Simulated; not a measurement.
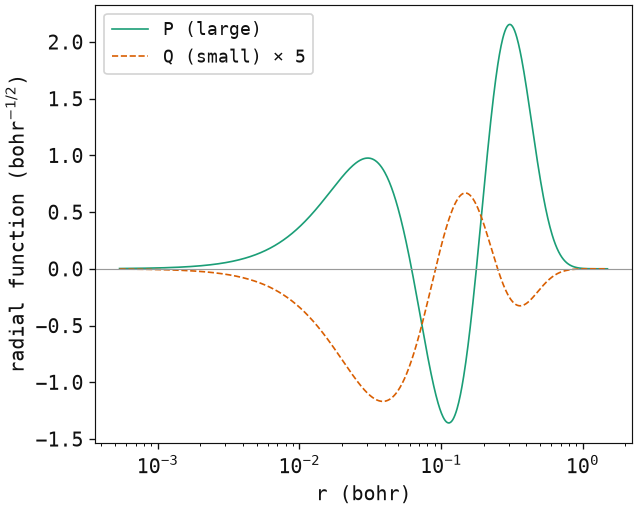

System: the neptunium ion Np⁵⁵⁺, configuration [Kr] 5s2. Theory: Dirac Kohn-Sham, BLYP, spin-unpolarised, spherical densities, finite nucleus (computed with the in-house radial solver).

The plot shows the large and small radial components of one occupied spinor.

Which spinor (n, l, j) is it?

It is 4p3/2. The spinor has κ = −2: the large component has l = 1 and 2 radial nodes (r = 0.0619 and 0.177 bohr), the small one has l = 2. The small component carries 0.43 % of the norm; ⟨r⟩ = 0.307 bohr and the eigenvalue is −3574 eV. The nodes of P give n − l − 1 and its extent picks the shell; Q has as many nodes as P for κ < 0 and one more for κ > 0.

Timing: the run behind this took 0.11 s of wall time on one thread (processor not recorded).
